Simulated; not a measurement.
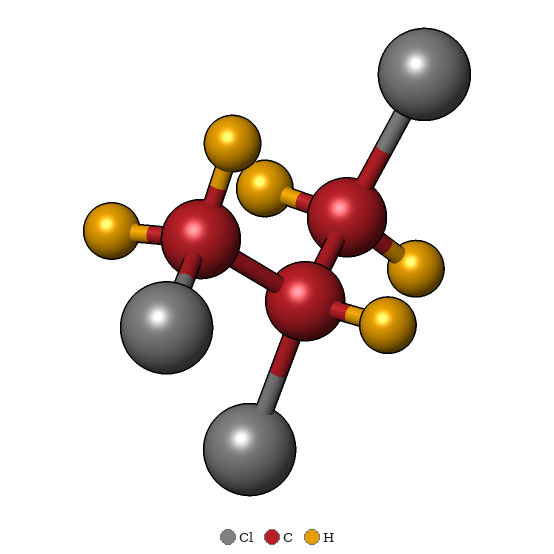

The picture comes from a calculation with the program.

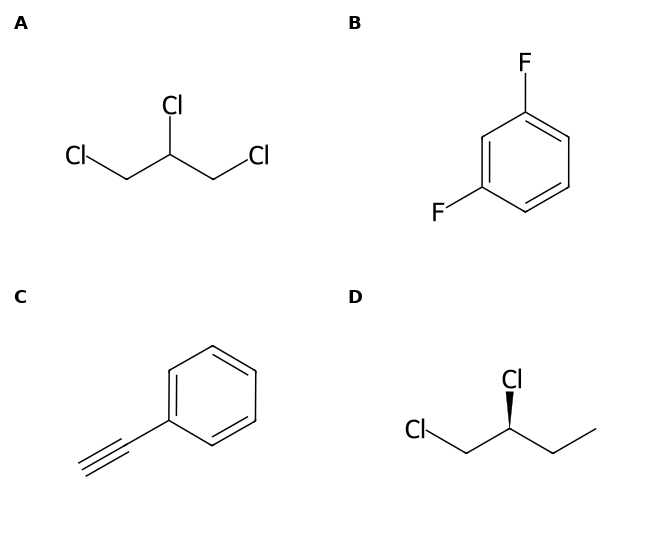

> Which structural formula matches the 3D model?

A, `ClCC(Cl)CCl`.

Cost: 4 timed runs behind this needed 13 to 21 s of wall time each, on 2 threads of AMD EPYC 7R13, plus one NVIDIA H100 GPU for one of the runs. Shared hosts and GPUs; development build.
